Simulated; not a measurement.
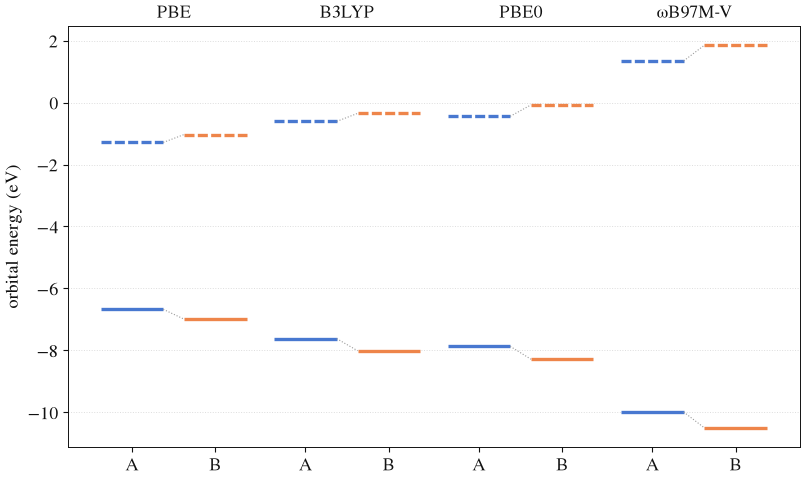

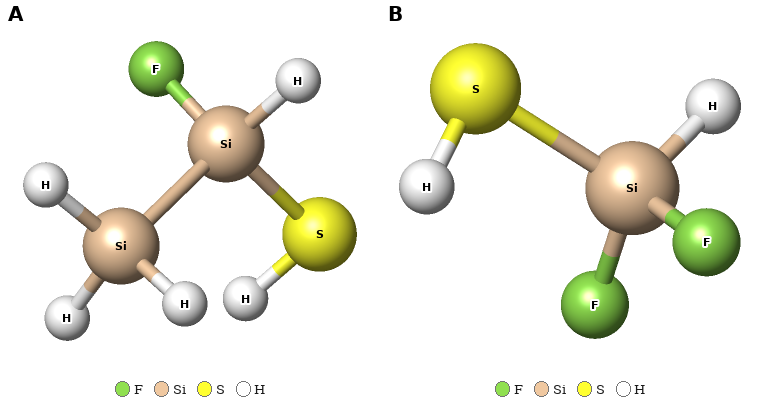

One change: A, Si₂H₅SF (SMILES F[Si@@H]([SiH3])S), becomes B, SiH₂SF₂ (SMILES F[SiH](F)S). SiH₃ on Si is replaced by F. HOMO (solid) and LUMO (dashed) computed in def2-TZVPP at PBE0-D4/def2-TZVP geometries, both minima by their frequencies, gas phase. Empty levels above zero depend strongly on the basis.

> What does the change do to HOMO and LUMO?

PBE: the HOMO falls by 0.32 eV, the LUMO rises by 0.26 eV, and the separation goes from 5.39 to 5.96 eV. B3LYP: the HOMO falls by 0.39 eV, the LUMO rises by 0.26 eV, and the separation goes from 7.01 to 7.66 eV. PBE0: the HOMO falls by 0.42 eV, the LUMO rises by 0.37 eV, and the separation goes from 7.42 to 8.21 eV. ωB97M-V: the HOMO falls by 0.51 eV, the LUMO rises by 0.51 eV, and the separation goes from 11.33 to 12.36 eV.

> Do the functionals agree on the effect?

They agree on the direction for both levels; the HOMO shift lies between −0.51 and −0.32 eV and the LUMO shift between 0.26 and 0.51 eV, while the separations themselves differ by up to 6.4 eV between functionals.
